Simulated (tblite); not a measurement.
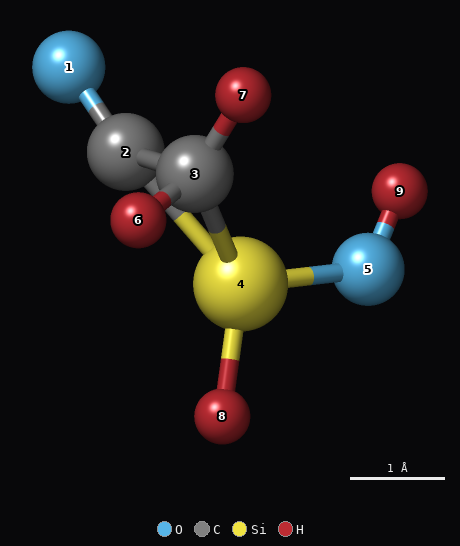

Figure 1. The structure as given in the input (ball-and-stick view, seen at a tilt; atoms are numbered from 1 in the order of the input).

**Run report: C$_{2}$H$_{4}$O$_{2}$Si, energy and gradient calculation**

- system: C$_{2}$H$_{4}$O$_{2}$Si, multiplicity 3, SMILES O=C1C[SiH]1O
- method: GFN2-xTB, U-SCC (tblite 0.8.0)

The geometry is that of the parent species in another charge or spin state. The geometry comes from this level: GFN2-xTB.

The input (job.py)
```python
# GFN2-xTB energy and gradient
import json
import numpy as np
from tblite.interface import Calculator

symbols = ["O", "C", "C", "Si", "O", "H", "H", "H", "H"]
numbers = np.array([8, 6, 6, 14, 8, 1, 1, 1, 1])
positions = np.array([  # bohr
    [1.614733, -3.446048, 2.269599],
    [1.021813, -1.945945, 0.672251],
    [2.098333, 0.455556, -0.389888],
    [-1.458056, 0.012888, -0.949209],
    [-3.615670, 1.484607, 0.649026],
    [3.193221, 0.156734, -2.093949],
    [3.128801, 1.686977, 0.888341],
    [-2.430320, -0.133509, -3.481178],
    [-3.552855, 1.728721, 2.434988],
])

calc = Calculator("GFN2-xTB", numbers, positions, charge=0, uhf=2)
calc.set("verbosity", 0)
calc.set("accuracy", 0.1)
calc.add("spin-polarization", 1.0)
sp = calc.singlepoint()

print(f"E(total): {sp.get('energy') * 27.211386:.8f} eV")
eps = np.atleast_2d(sp.get("orbital-energies")) * 27.211386
occ = np.atleast_2d(sp.get("orbital-occupations"))
filled = occ.sum(axis=0) if eps.shape[0] == 1 else occ[0]
homo = np.nonzero(filled > 0.5)[0].max()
print("  MO   occupation   energy/eV")
for i in range(max(0, homo - 4), min(eps.shape[1], homo + 5)):
    print(f"{i + 1:4d} {filled[i]:10.4f} {eps[0, i]:12.4f}")
mu = sp.get("dipole") * 2.541746
print(f"dipole: {np.linalg.norm(mu):.4f} D, components " + " ".join(f"{c:.4f}" for c in mu))
q = sp.get("charges")
g = sp.get("gradient")
print("atom     charge      dE/dx        dE/dy        dE/dz   (Eh/bohr)")
for i, s in enumerate(symbols):
    print(f"{s:<2}{i + 1:<3} {q[i]:9.4f} {g[i, 0]:12.7f} {g[i, 1]:12.7f} {g[i, 2]:12.7f}")
print(f"gradient norm {np.linalg.norm(g):.6f} Eh/bohr")
out = {k: np.asarray(sp.get(k)).tolist() for k in ("energy", "gradient", "charges", "dipole", "orbital-energies", "orbital-occupations")}
out.update(symbols=symbols, positions=(positions * 0.529177210903).tolist())
json.dump(out, open("results.json", "w"))
```

Hardware: 1 thread of Intel Xeon @ 2.50GHz (Skylake/Cascade Lake), 189 GiB of memory available, shared host.

Launched with:
```bash
python job.py
```

Log
```
E(total): -437.08506374 eV
  MO   occupation   energy/eV
  11     1.0000     -13.2018
  12     1.0000     -12.8286
  13     1.0000     -10.8919
  14     1.0000      -9.4498
  15     1.0000      -7.1083
  16     0.0000      -5.6531
  17     0.0000      -4.3641
  18     0.0000      -3.9342
  19     0.0000      -2.0660
dipole: 3.4889 D, components -1.9886 2.5143 -1.3769
atom     charge      dE/dx        dE/dy        dE/dz   (Eh/bohr)
O 1     -0.3505   -0.0021874    0.0470809   -0.0372217
C 2      0.0852   -0.0100877   -0.0358276    0.0284428
C 3     -0.1683    0.0105813   -0.0009469    0.0163488
Si4      0.4870   -0.0118851   -0.0095325   -0.0086309
O 5     -0.4461    0.0062932   -0.0021740    0.0022355
H 6      0.0367   -0.0052454    0.0001486    0.0012365
H 7      0.0535    0.0074339   -0.0009803   -0.0034444
H 8     -0.0197    0.0051689    0.0030449    0.0014661
H 9      0.3223   -0.0000718   -0.0008132   -0.0004328
gradient norm 0.081691 Eh/bohr
```

Key numbers

| quantity | value |
| --- | --- |
| outcome | converged |
| total energy | −16.062580 hartree |
| basis functions | 29 |
| largest force | 3.088 eV/Å |
| dipole moment | 3.49 D |
| peak memory | 0.067 GiB |

Timing: the tblite run behind this (9 atoms in its input) needed 0.37 s of wall time on one thread of Intel Xeon at 2.5 GHz (Skylake/Cascade Lake). The machine was shared with other jobs, which can slow a run.
